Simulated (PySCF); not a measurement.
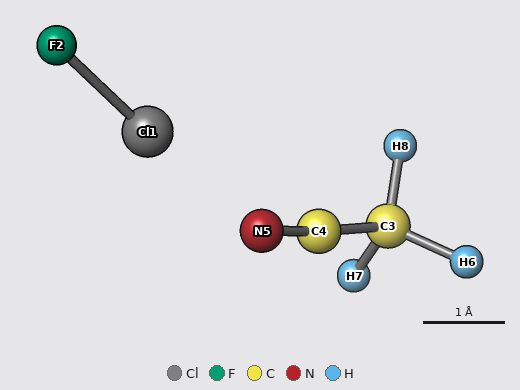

Fig. 1: The input geometry (ball-and-stick view, seen at a tilt; atoms are numbered from 1 in the order of the input). Bond lengths as drawn: Cl–F 1.75 Å, C–C 1.42 Å, C–H 1.06 to 1.10 Å and C–N 1.16 Å.

# Geometry relaxation of C2H3ClFN

The run: geometry relaxation of C2H3ClFN, SMILES FCl.CC#N. Method and program: PBE0-D3(BJ)/def2-SVPD geometry optimisation, gas phase (PySCF 2.14.0).

The program's output
```
step   0  E = -692.00376484  max force = 0.036888
step   1  E = -692.00869723  max force = 0.006508
step   2  E = -692.00898755  max force = 0.001415
step   3  E = -692.00908862  max force = 0.002366
step   4  E = -692.00930686  max force = 0.003709
step   5  E = -692.00948575  max force = 0.009951
step   6  E = -692.00991950  max force = 0.003782
step   7  E = -692.01008686  max force = 0.001830
step   8  E = -692.01018431  max force = 0.002135
step   9  E = -692.01025150  max force = 0.000971
step  10  E = -692.01026171  max force = 0.000583
step  11  E = -692.01026819  max force = 0.000030
optimisation converged
```

Trajectory as extended XYZ (Å, eV, eV/Å), 12 frames, from step=0 to step=11
```
8
Properties=species:S:1:pos:R:3:forces:R:3 step=0 energy=-18830.38157
Cl    0.6900    0.3242    0.4295   -0.8436  -0.7100  -0.7597
F    -0.5264   -0.5647   -0.4612    0.6576   0.4651   0.5140
C     2.2291    3.6559    3.0675    1.8969   0.3746   0.2839
C     2.1896    2.5048    2.2380   -0.4554  -1.2876  -0.8982
N     2.0980    1.5665    1.5658    0.2509   0.6377   0.5047
H     2.8544    3.4321    3.9472   -0.0992   0.0898   0.0057
H     2.7166    4.4731    2.5195   -0.0660   0.1205   0.0200
H     1.2661    3.9588    3.3915   -1.3411   0.3099   0.3296
8
Properties=species:S:1:pos:R:3:forces:R:3 step=1 energy=-18830.51579
Cl    0.6124    0.2504    0.3374    0.2935   0.1865   0.2294
F    -0.5114   -0.6562   -0.4834   -0.3188  -0.2613  -0.2643
C     2.2987    3.7423    3.1320   -0.0630  -0.0109  -0.0141
C     2.1974    2.5747    2.2836    0.0487   0.3112   0.2269
N     2.0892    1.6495    1.6091   -0.0570  -0.3347  -0.2780
H     2.9040    3.5147    4.0150    0.0626  -0.0117   0.1038
H     2.7613    4.5688    2.5815    0.0277   0.0728  -0.0332
H     1.2909    4.0382    3.4518    0.0063   0.0480   0.0295
8
Properties=species:S:1:pos:R:3:forces:R:3 step=2 energy=-18830.52369
Cl    0.6126    0.2298    0.3438    0.0176   0.0575  -0.0023
F    -0.5220   -0.6664   -0.5041   -0.0245  -0.0728  -0.0300
C     2.3074    3.7548    3.1425    0.0134   0.0051   0.0055
C     2.1947    2.5922    2.2855   -0.0113  -0.0138  -0.0077
N     2.0767    1.6709    1.6012   -0.0209  -0.0086   0.0135
H     2.9167    3.5194    4.0251    0.0057   0.0024  -0.0021
H     2.7728    4.5829    2.5922    0.0092   0.0112   0.0085
H     1.3044    4.0603    3.4697    0.0107   0.0190   0.0146
8
Properties=species:S:1:pos:R:3:forces:R:3 step=3 energy=-18830.52644
Cl    0.6037    0.2376    0.3317   -0.0797  -0.0582  -0.0291
F    -0.5192   -0.6898   -0.5111    0.0824   0.0334   0.0238
C     2.3177    3.7624    3.1503    0.0265   0.0021   0.0094
C     2.1833    2.5988    2.2957   -0.0301  -0.0849  -0.0638
N     2.0482    1.6764    1.6144   -0.0088   0.1216   0.0693
H     2.9319    3.5212    4.0288   -0.0053   0.0037  -0.0263
H     2.7877    4.5866    2.5963    0.0033  -0.0218   0.0109
H     1.3221    4.0821    3.4876    0.0118   0.0040   0.0060
8
Properties=species:S:1:pos:R:3:forces:R:3 step=4 energy=-18830.53238
Cl    0.5763    0.2397    0.3245   -0.1675  -0.1533  -0.0929
F    -0.5007   -0.7357   -0.5376    0.1819   0.1342   0.0998
C     2.3432    3.7798    3.1676    0.0210   0.0029   0.0042
C     2.1462    2.6257    2.3099   -0.0485  -0.1090  -0.0871
N     1.9616    1.7128    1.6265    0.0104   0.1907   0.1155
H     2.9702    3.5140    4.0302   -0.0095  -0.0075  -0.0417
H     2.8274    4.5922    2.6075    0.0004  -0.0451   0.0058
H     1.3692    4.1345    3.5326    0.0118  -0.0130  -0.0037
8
Properties=species:S:1:pos:R:3:forces:R:3 step=5 energy=-18830.53725
Cl    0.4294    0.2351    0.2863   -0.3242  -0.4163  -0.2686
F    -0.3811   -0.9361   -0.6526    0.3793   0.5117   0.3784
C     2.4580    3.8497    3.2393   -0.0030   0.0273   0.0053
C     1.9545    2.7818    2.3910   -0.0893  -0.0643  -0.0760
N     1.5310    1.9447    1.7171    0.0820   0.1006   0.0565
H     3.1303    3.4481    4.0112   -0.0287  -0.0276  -0.0649
H     3.0067    4.5910    2.6399   -0.0205  -0.0859  -0.0071
H     1.6190    4.3585    3.7355    0.0044  -0.0455  -0.0235
8
Properties=species:S:1:pos:R:3:forces:R:3 step=6 energy=-18830.54905
Cl    0.4808    0.2481    0.3150   -0.1265  -0.1914  -0.1218
F    -0.4134   -0.8532   -0.6052    0.1525   0.1945   0.1398
C     2.4106    3.8158    3.2056    0.0029  -0.0020  -0.0080
C     2.0190    2.7114    2.3469   -0.0655  -0.0679  -0.0670
N     1.6857    1.8420    1.6639    0.0474   0.1731   0.1225
H     3.0702    3.4623    4.0102   -0.0097  -0.0254  -0.0372
H     2.9392    4.5832    2.6229   -0.0052  -0.0494  -0.0108
H     1.5175    4.2711    3.6560    0.0040  -0.0314  -0.0175
8
Properties=species:S:1:pos:R:3:forces:R:3 step=7 energy=-18830.55360
Cl    0.4636    0.2495    0.3152   -0.0758  -0.0911  -0.0530
F    -0.3892   -0.8683   -0.6136    0.0853   0.0941   0.0658
C     2.4230    3.8176    3.2089    0.0016  -0.0014  -0.0025
C     1.9815    2.7310    2.3535   -0.0477  -0.0299  -0.0370
N     1.6121    1.8749    1.6737    0.0422   0.0921   0.0665
H     3.0884    3.4377    3.9960   -0.0054  -0.0179  -0.0218
H     2.9629    4.5701    2.6180   -0.0036  -0.0296  -0.0089
H     1.5533    4.2957    3.6800    0.0034  -0.0163  -0.0090
8
Properties=species:S:1:pos:R:3:forces:R:3 step=8 energy=-18830.55625
Cl    0.3774    0.2581    0.3160    0.0742   0.0608   0.0331
F    -0.2963   -0.9337   -0.6495   -0.0323  -0.0160  -0.0050
C     2.4669    3.8266    3.2225    0.0136  -0.0049   0.0003
C     1.8740    2.8050    2.3820    0.0093   0.0563   0.0387
N     1.3985    1.9959    1.7135   -0.0725  -0.1098  -0.0752
H     3.1430    3.3638    3.9534    0.0039   0.0000   0.0089
H     3.0380    4.5324    2.6054    0.0038   0.0124  -0.0002
H     1.6804    4.3738    3.7588    0.0000   0.0011  -0.0006
8
Properties=species:S:1:pos:R:3:forces:R:3 step=9 energy=-18830.55808
Cl    0.4137    0.2615    0.3211    0.0159   0.0499   0.0332
F    -0.3217   -0.9056   -0.6325   -0.0146  -0.0428  -0.0295
C     2.4500    3.8165    3.2124    0.0016  -0.0073  -0.0025
C     1.8938    2.7769    2.3678   -0.0105   0.0058  -0.0008
N     1.4458    1.9535    1.6969    0.0089  -0.0024   0.0036
H     3.1245    3.3749    3.9579   -0.0008  -0.0052  -0.0013
H     3.0135    4.5345    2.6020   -0.0007  -0.0001  -0.0037
H     1.6410    4.3468    3.7323    0.0002   0.0021   0.0010
8
Properties=species:S:1:pos:R:3:forces:R:3 step=10 energy=-18830.55836
Cl    0.4063    0.2657    0.3223    0.0116   0.0300   0.0209
F    -0.3108   -0.9116   -0.6344   -0.0090  -0.0237  -0.0165
C     2.4530    3.8153    3.2121    0.0012  -0.0046  -0.0015
C     1.8811    2.7827    2.3697   -0.0062   0.0051   0.0010
N     1.4226    1.9637    1.7004    0.0027  -0.0053  -0.0016
H     3.1284    3.3651    3.9517   -0.0004  -0.0031  -0.0006
H     3.0194    4.5286    2.5987   -0.0004   0.0003  -0.0022
H     1.6534    4.3528    3.7388    0.0004   0.0013   0.0005
8
Properties=species:S:1:pos:R:3:forces:R:3 step=11 energy=-18830.55854
Cl    0.3991    0.2723    0.3253    0.0013   0.0015   0.0009
F    -0.2972   -0.9167   -0.6352   -0.0010  -0.0007  -0.0001
C     2.4556    3.8121    3.2101    0.0000  -0.0007  -0.0008
C     1.8646    2.7883    2.3704   -0.0003   0.0015   0.0014
N     1.3942    1.9745    1.7032   -0.0005  -0.0013  -0.0011
H     3.1317    3.3514    3.9425    0.0000  -0.0001  -0.0002
H     3.0253    4.5196    2.5932    0.0000  -0.0001   0.0001
H     1.6674    4.3582    3.7452    0.0005  -0.0001  -0.0002
```

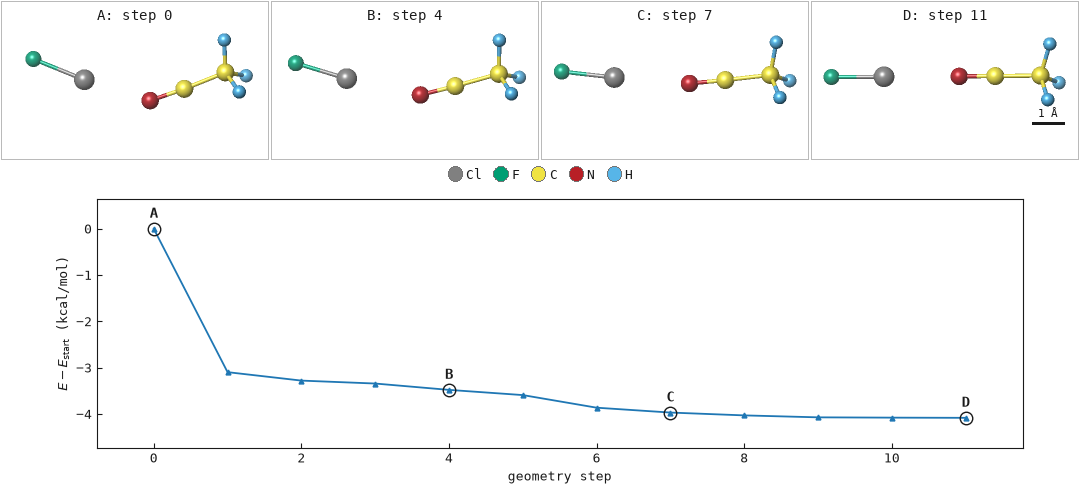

Fig. 2: Frames of the relaxation (ball-and-stick view, seen at a tilt) above the curves, on which the letters mark them (steps are counted from 0).

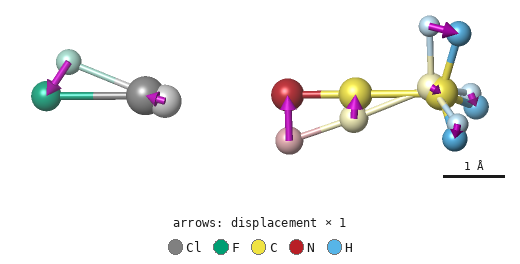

Fig. 3: Start (faint) and end (solid) with the displacements as pink arrows, at true length (ball-and-stick view, seen at a tilt). The two geometries are laid on each other by the best rigid fit. The atom that moves furthest after the best rigid fit is N5 (0.76 Å). Largest moves by element: N 0.76 Å, F 0.68 Å, H 0.51 Å, C 0.40 Å, Cl 0.34 Å. Distances before and after: Cl1–F2 1.750 → 1.680 Å, C3–H8 1.060 → 1.098 Å, C3–C4 1.419 → 1.450 Å, C4–N5 1.158 → 1.153 Å. Among the angles that change: C3–C4–N5 177.1° → 180.0°, C4–C3–H8 112.6° → 109.9°. After 11 geometry steps the energy has fallen by 4.08 kcal/mol. The largest force component goes from 1.9 to 0.0015 eV/Å. (Atoms are counted from 1 in the order of the input.)

This output came from the following input.

Input
```
{"job": {"xc": "PBE0", "basis": "def2-SVPD", "d3": "d3bj", "grid": 2, "kind": "geom", "shake": 0.01}, "charge": 0, "multiplicity": 1, "parts": [{"atoms": "0-1", "charge": 0, "multiplicity": 1}, {"atoms": "2-7", "charge": 0, "multiplicity": 1}]}
Cl     0.690041     0.324212     0.429467
F     -0.526425    -0.564674    -0.461182
C      2.229109     3.655907     3.067505
C      2.189545     2.504788     2.238004
N      2.098030     1.566485     1.565828
H      2.854423     3.432088     3.947165
H      2.716614     4.473061     2.519507
H      1.266126     3.958784     3.391501
```

The first line tells a small driver script what to run in PySCF; the rest is the geometry in Å.

Launched with:
```bash
OMP_NUM_THREADS=1 python <driver script> task.json out
```

Results in brief

- outcome: converged
- total energy: −692.010268 hartree
- dipole moment: 7.24 D
- point group: C3v
- hardware: 1 CPU thread, shared host
- wall time: 76 s
- peak memory: 0.58 GiB

Hardware: one thread of Arm Neoverse V1. The machine was shared with other jobs.
